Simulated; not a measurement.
# Pt(111) / 1 layer Ti(0001) / Pt(111): resistance against film thickness, part 2 of 2

Wanted: interface resistance and thickness dependence for Pt(111) / 1 layer Ti(0001) / Pt(111).

unnamed code; plane-wave DFT, PBE, PAW files; ballistic transport by layer matching (Landauer), zero bias; PAW set soft_1.

So far. Step 2 (With 1 layer): The lead's potential steps by 16 meV from period to period, small in itself. The program estimates the junction's conductance to 6.6 % from the k-mesh, 0.9 % from the leads' distance from neutral and 9 % from their steps. Step 3 (With 3 layers, k-mesh 15×15×1, film layers 3): The conductance of the junction is 1.9e14 S/m², 55 % under the 4.4e14 S/m² of the last finished run.

**4. With 5 layers, k-mesh 15×15×1, film layers 5**

The stack now holds 5 film layers; the k-mesh follows the cell, and the energies span -0.27 to 0.27 eV.

System of this step: Pt(111) / 5 layers Ti(0001) / Pt(111). The cell holds 13 atoms: 8 Pt and 5 Ti. Cell: a = 2.773 Å, b = 2.773 Å, c = 31.371 Å, α = 90.0°, β = 90.0°, γ = 120.0°. It derives from Pt and Ti. Regions: lead, 8 atoms (8 Pt); films, 5 atoms (5 Ti). The structure is stacked along c, and the current runs across the ab planes.

input.yaml

```yaml
crystal:
  lattice:
    - [2.7731313745, 0.0, 0.0]
    - [-1.3865656872, 2.4016022183, 0.0]
    - [0.0, 0.0, 31.3710237772]
  atoms:
    - { symbol: Pt, position: [0.0, 0.0, 0.0360882753] }
    - { symbol: Pt, position: [0.3333333333, 0.6666666667, 0.1082648259] }
    - { symbol: Pt, position: [0.6666666667, 0.3333333333, 0.1804413766] }
    - { symbol: Pt, position: [0.0, 0.0, 0.2526179272] }
    - { symbol: Ti, position: [0.3333333333, 0.6666666667, 0.330964962] }
    - { symbol: Ti, position: [0.6666666667, 0.3333333333, 0.415482481] }
    - { symbol: Ti, position: [0.3333333333, 0.6666666667, 0.5] }
    - { symbol: Ti, position: [0.6666666667, 0.3333333333, 0.584517519] }
    - { symbol: Ti, position: [0.3333333333, 0.6666666667, 0.669035038] }
    - { symbol: Pt, position: [0.6666666667, 0.3333333333, 0.7473820728] }
    - { symbol: Pt, position: [0.0, 0.0, 0.8195586234] }
    - { symbol: Pt, position: [0.3333333333, 0.6666666667, 0.8917351741] }
    - { symbol: Pt, position: [0.6666666667, 0.3333333333, 0.9639117247] }
kpoints:
  mp_grid: { grid: [15, 15, 1] }
hamiltonian:
  xc: pbe
  pseudopotentials: { kind: paw, paw: { folder: soft_1 } }
scf:
  occupations: { method: fermi_dirac, width: 0.1 }
output:
  transmission:
    leads: [[0, 1]]
    kmesh: [30, 30]
    e_range: [-0.27, 0.27]
    de: 0.036
  write_potential: true
  write_density: true
  volumetric_format: npy
```

On the command line:

```
> dft run input.yaml --threads 4 --pin off --max-ram 8192MiB --backend cpu --events-out ev --progress --plain --runs-dir out
```

Numbers of over 12 decimals in the logs are rounded to 6 here.

The program printed:

```text
[...]
Crystal: 13 atoms, lattice volume = 208.930 Å³
Basis set: ecut = 420 eV, 4125 PW (Γ)
Bands: 123, of which v1, the nominal top of the filled ones, is band 102 counted from 1 (101 counted from 0)
Symmetry: 6 space group operations
[...]
k-points: 27 of 225 (time reversal used)
[...]
--- Transmission ---
  basis      : 61 plane waves across, 49 finite elements along
  points     : 91, standing for a mesh of 30 x 30
[...]
filled         : 17.9 meV over the level at which it is neutral
    channels       : 1.652222e0 a spin
[...]
slowest decay  : 0.0373 /Å at (0.3667, 0.2667)
  junction   : crystal 0 to crystal 0, 0.70 to 29.80 Å
    transmission   : 1.022146e-1 a spin
[...]
resistance     : 6.3232e-3 Ω µm² beyond half of each lead's own
[key lines of the parts left out:]
SCF converged after 12 iterations
Free energy (F): -112696.891386 eV
Fermi energy:    18.968808 eV
```

It took 2.6 min on 4 threads of Arm Neoverse V2, shared host; peak memory 1.1 GiB; 7.2 min of CPU time.

This step gave:

| Item | Value |
| --- | --- |
| free energy | -112696.8914 eV |
| energy at zero smearing | -112696.5879 eV |
| Fermi energy | 18.97 eV |
| step of the lead's potential | 17.1 meV |
| lead conductance per cell | 1.720 G₀ |
| conductance of the junction | 1.47e14 S/m² |
| junction conductance per cell | 0.1260 G₀ |
| estimated errors of the junction's conductance | 0.3, 3.3, 10.5, 50.6, 8.6 % (energy step, band edges, k-mesh, leads' steps, distance from neutral) |
| area resistance that the stack adds (contact term taken off, spin by spin) | 6.323 fΩ m² |

Per spin. The transmission, zone mean by energy, zero at the Fermi level:

```
energy (eV)  transmission, zone mean
     -0.270                    0.304
     -0.234                    0.266
     -0.198                    0.230
     -0.162                    0.213
     -0.126                    0.183
     -0.090                    0.189
     -0.054                    0.171
     -0.018                    0.132
      0.018                    0.102
      0.054                    0.112
      0.090                   0.0878
      0.126                    0.114
      0.162                    0.130
      0.198                    0.153
      0.234                    0.206
      0.270                    0.207
```

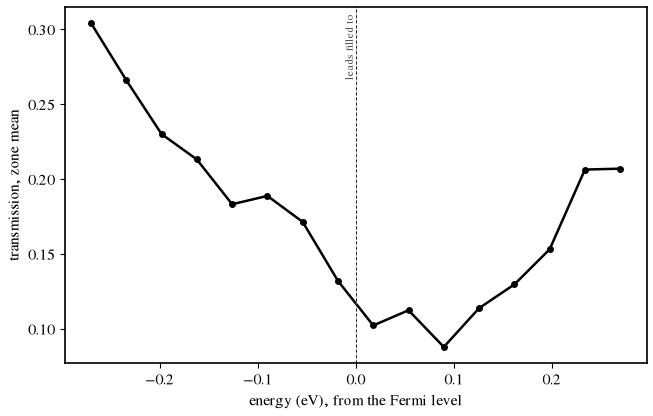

Transmission, zone mean against energy.

The conductance of the junction is 1.5e14 S/m², 25 % under the 1.9e14 S/m² of the last finished run. The estimate from the leads' steps, 51 %, is larger still.

**5. With 7 layers, k-mesh 15×15×1, film layers 7**

The stack now holds 7 film layers; the k-mesh follows the cell, and the energies span -0.27 to 0.27 eV.

System of this step: Pt(111) / 7 layers Ti(0001) / Pt(111). The cell holds 15 atoms: 8 Pt and 7 Ti. Its edges and angles: a = 2.773 Å, b = 2.773 Å, c = 36.674 Å, α = 90.0°, β = 90.0°, γ = 120.0°. It derives from Pt and Ti. Regions: lead, 8 atoms (8 Pt); films, 7 atoms (7 Ti). The structure is stacked along c, and the current runs across the ab planes.

input.yaml, the sections that differ from step 4:

```yaml
crystal:
  lattice:
    - [2.7731313745, 0.0, 0.0]
    - [-1.3865656872, 2.4016022183, 0.0]
    - [0.0, 0.0, 36.6738259739]
  atoms:
    - { symbol: Pt, position: [0.0, 0.0, 0.03087014] }
    - { symbol: Pt, position: [0.3333333333, 0.6666666667, 0.0926104201] }
    - { symbol: Pt, position: [0.6666666667, 0.3333333333, 0.1543507001] }
    - { symbol: Pt, position: [0.0, 0.0, 0.2160909801] }
    - { symbol: Ti, position: [0.3333333333, 0.6666666667, 0.2831095316] }
    - { symbol: Ti, position: [0.6666666667, 0.3333333333, 0.3554063544] }
    - { symbol: Ti, position: [0.3333333333, 0.6666666667, 0.4277031772] }
    - { symbol: Ti, position: [0.6666666667, 0.3333333333, 0.5] }
    - { symbol: Ti, position: [0.3333333333, 0.6666666667, 0.5722968228] }
    - { symbol: Ti, position: [0.6666666667, 0.3333333333, 0.6445936456] }
    - { symbol: Ti, position: [0.3333333333, 0.6666666667, 0.7168904684] }
    - { symbol: Pt, position: [0.6666666667, 0.3333333333, 0.7839090199] }
    - { symbol: Pt, position: [0.0, 0.0, 0.8456492999] }
    - { symbol: Pt, position: [0.3333333333, 0.6666666667, 0.9073895799] }
    - { symbol: Pt, position: [0.6666666667, 0.3333333333, 0.96912986] }
# kpoints, hamiltonian, scf, output: as in step 4
```

The program printed:

```text
[...]
Crystal: 15 atoms, lattice volume = 244.246 Å³
Basis set: ecut = 420 eV, 4803 PW (Γ)
Bands: 137, of which v1, the nominal top of the filled ones, is band 114 counted from 1 (113 counted from 0)
Symmetry: 6 space group operations
[...]
k-points: 27 of 225 (time reversal used)
[...]
--- Transmission ---
  basis      : 61 plane waves across, 57 finite elements along
  points     : 91, standing for a mesh of 30 x 30
[...]
filled         : 18.4 meV over the level at which it is neutral
    channels       : 1.652222e0 a spin
[...]
slowest decay  : 0.0389 /Å at (0.3667, 0.2667)
  junction   : crystal 0 to crystal 0, 0.70 to 35.11 Å
    transmission   : 1.300052e-1 a spin
[...]
resistance     : 6.2664e-3 Ω µm² beyond half of each lead's own
[key lines of the parts left out:]
SCF converged after 12 iterations
Free energy (F): -117696.017401 eV
Fermi energy:    18.098357 eV
```

Wall time 2.5 min (4 threads); peak memory 1.3 GiB.

Numbers from this step:

```
free energy                                                                : -117696.0174 eV
energy at zero smearing                                                    : -117695.6683 eV
Fermi energy                                                               : 18.10 eV
estimated errors of the lead's conductance                                 : 0, 2.8, 2.8 % (band edges, k-mesh, distance from neutral)
lead conductance per cell                                                  : 1.719 G₀
conductance of the junction                                                : 1.48e14 S/m²
junction conductance per cell                                              : 0.1270 G₀
estimated errors of the junction's conductance                             : 5.9, 4.4, 10.3, 62.9, 4.4 % (energy step, band edges, k-mesh, leads' steps, distance from neutral)
area resistance that the stack adds (contact term taken off, spin by spin) : 6.266 fΩ m²
```

Per spin. Transmission, zone mean against energy, zero at the Fermi level:

```
energy (eV)  transmission, zone mean
     -0.270                    0.349
     -0.234                    0.312
     -0.198                    0.251
     -0.162                    0.208
     -0.126                    0.154
     -0.090                    0.148
     -0.054                    0.133
     -0.018                    0.127
      0.018                    0.130
      0.054                   0.0896
      0.090                   0.0801
      0.126                   0.0907
      0.162                    0.122
      0.198                    0.162
      0.234                    0.178
      0.270                    0.161
```

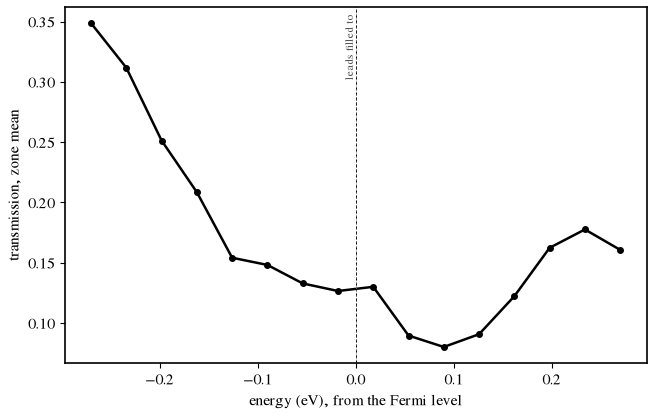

Transmission, zone mean, plotted against energy.

The conductance of the junction is 1.5e14 S/m², 0.83 % over the 1.5e14 S/m² of the last finished run, within the error estimates, leads' steps apart, of 10 and 10 %. The estimate from the leads' steps, 63 %, is larger still.

**6. With 9 layers, k-mesh 15×15×1, film layers 9**

The stack now holds 9 film layers; the k-mesh follows the cell, and the energies span -0.27 to 0.27 eV.

System of this step: Pt(111) / 9 layers Ti(0001) / Pt(111). The cell holds 17 atoms: 8 Pt and 9 Ti. Cell: a = 2.773 Å, b = 2.773 Å, c = 41.977 Å, α = 90.0°, β = 90.0°, γ = 120.0°. It derives from Pt and Ti. Regions: lead, 8 atoms (8 Pt); films, 9 atoms (9 Ti). The structure is stacked along c, and the current runs across the ab planes.

input.yaml, the sections that differ from step 5:

```yaml
crystal:
  lattice:
    - [2.7731313745, 0.0, 0.0]
    - [-1.3865656872, 2.4016022183, 0.0]
    - [0.0, 0.0, 41.9766281705]
  atoms:
    - { symbol: Pt, position: [0.0, 0.0, 0.0269703926] }
    - { symbol: Pt, position: [0.3333333333, 0.6666666667, 0.0809111779] }
    - { symbol: Pt, position: [0.6666666667, 0.3333333333, 0.1348519631] }
    - { symbol: Pt, position: [0.0, 0.0, 0.1887927484] }
    - { symbol: Ti, position: [0.3333333333, 0.6666666667, 0.2473450142] }
    - { symbol: Ti, position: [0.6666666667, 0.3333333333, 0.3105087607] }
    - { symbol: Ti, position: [0.3333333333, 0.6666666667, 0.3736725071] }
    - { symbol: Ti, position: [0.6666666667, 0.3333333333, 0.4368362536] }
    - { symbol: Ti, position: [0.3333333333, 0.6666666667, 0.5] }
    - { symbol: Ti, position: [0.6666666667, 0.3333333333, 0.5631637464] }
    - { symbol: Ti, position: [0.3333333333, 0.6666666667, 0.6263274929] }
    - { symbol: Ti, position: [0.6666666667, 0.3333333333, 0.6894912393] }
    - { symbol: Ti, position: [0.3333333333, 0.6666666667, 0.7526549858] }
    - { symbol: Pt, position: [0.6666666667, 0.3333333333, 0.8112072516] }
    - { symbol: Pt, position: [0.0, 0.0, 0.8651480369] }
    - { symbol: Pt, position: [0.3333333333, 0.6666666667, 0.9190888221] }
    - { symbol: Pt, position: [0.6666666667, 0.3333333333, 0.9730296074] }
# kpoints, hamiltonian, scf, output: as in step 5
```

The program printed:

```text
[...]
Crystal: 17 atoms, lattice volume = 279.563 Å³
Basis set: ecut = 420 eV, 5481 PW (Γ)
Bands: 152, of which v1, the nominal top of the filled ones, is band 126 counted from 1 (125 counted from 0)
Symmetry: 6 space group operations
[...]
k-points: 27 of 225 (time reversal used)
[...]
--- Transmission ---
  basis      : 61 plane waves across, 63 finite elements along
  points     : 91, standing for a mesh of 30 x 30
[...]
filled         : 18.5 meV over the level at which it is neutral
    channels       : 1.652222e0 a spin
[...]
slowest decay  : 0.0392 /Å at (0.3667, 0.2667)
  junction   : crystal 0 to crystal 0, 0.70 to 40.41 Å
    transmission   : 9.862610e-2 a spin
[...]
resistance     : 6.8534e-3 Ω µm² beyond half of each lead's own
[key lines of the parts left out:]
SCF converged after 12 iterations
Free energy (F): -122695.143911 eV
Fermi energy:    17.447619 eV
```

The job ended after 3.4 min (4 threads; peak memory 1.6 GiB; 11 min of CPU time).

This step gave:

```yaml
free_energy: -122695.1439 eV
energy_at_zero_smearing: -122694.7502 eV
fermi_energy: 17.45 eV
lead_conductance_per_cell: 1.718 G₀
conductance_of_the_junction: 1.36e14 S/m²
junction_conductance_per_cell: 0.1169 G₀
estimated_errors_of_the_junction_s_conductance: 1, 7.9, 9.6, 142.8, 7.5 % (energy step, band edges, k-mesh, leads' steps, distance from neutral)
area_resistance_that_the_stack_adds_contact_term_taken_off_spin_by_spin: 6.853 fΩ m²
```

Per spin. Transmission, zone mean against energy, zero at the Fermi level:

```
energy (eV)  transmission, zone mean
     -0.270                    0.344
     -0.234                    0.321
     -0.198                    0.261
     -0.162                    0.195
     -0.126                    0.184
     -0.090                    0.142
     -0.054                    0.164
     -0.018                    0.101
      0.018                   0.0986
      0.054                   0.0940
      0.090                   0.0752
      0.126                   0.0843
      0.162                    0.149
      0.198                    0.183
      0.234                    0.160
      0.270                    0.181
```

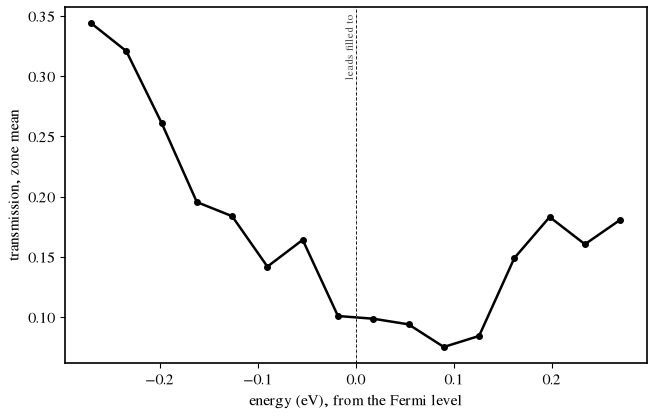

Transmission, zone mean, plotted against energy.

The conductance of the junction is 1.4e14 S/m², 8.0 % under the 1.5e14 S/m² of the last finished run, within the error estimates, leads' steps apart, of 10 and 9.6 %. The estimate from the leads' steps, 143 %, is larger still.

**7. Cost and result by level**

Times are for 4 threads of Arm Neoverse V2, shared host. The series side by side:

```
no.  film layers  area resistance that the stack adds (contact term taken off, spin by spin) (fΩ m²)  conductance of the junction (S/m²)     time  memory (GiB)
  1            1                                                                               1.797                             4.35e14  2.2 min          0.84
  2            3                                                                               4.648                             1.94e14  1.9 min          0.87
  3            5                                                                               6.323                             1.47e14  2.6 min           1.1
  4            7                                                                               6.266                             1.48e14  2.5 min           1.3
  5            9                                                                               6.853                             1.36e14  3.4 min           1.6
```

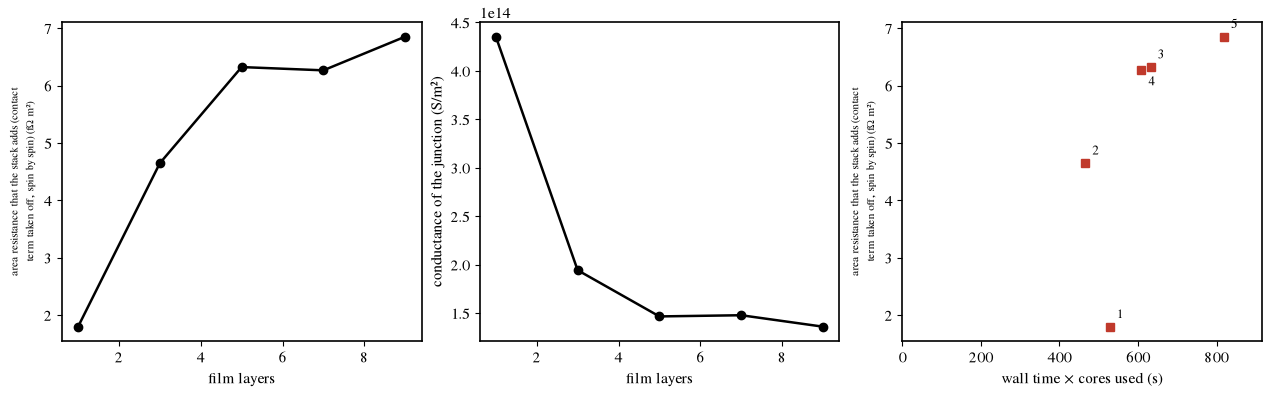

The series as plots; the last panel sets the first result against cost, with the runs numbered as in the table.

**8. Summary of results**

* area resistance, 1 layer: 1.80 fΩ m²
* area resistance, 3 layers: 4.65 fΩ m²
* area resistance, 5 layers: 6.32 fΩ m²
* area resistance, 7 layers: 6.27 fΩ m²
* area resistance, 9 layers: 6.85 fΩ m²

**Reading.** The stack adds 1.8 fΩ m² with 1 layer and 6.9 fΩ m² with 9. From 3 to 9 layers it grows by 47 %; nothing scatters inside a perfect film, so this is no ohmic growth, and the error estimates, with the leads' steps, cover all of it. Atoms sit on ideal sites and aren't relaxed. Spin-orbit coupling is left out, which matters for Pt. The program's error estimates for the conductances, leads' steps apart, run from 6.6 to 12 %. The program's estimate of the error from the leads' steps alone runs to 143 %, although the steps are small; only longer leads would test it. Ti(0001) is compressed by 6.0 % in plane to fit Pt(111). 1 further run is left out: refused by the program, or repeats without effect or without named leads.

[Logs are printed without paths, hosts, clocks, repeated set-up lines and the standing remarks that a program may print on its own settings, such as how far it seeks lower states.]

[Hosts, paths, dates, database ids (printed as entryN), source tags and the programs' standing remarks are cut or masked in the printed files.]
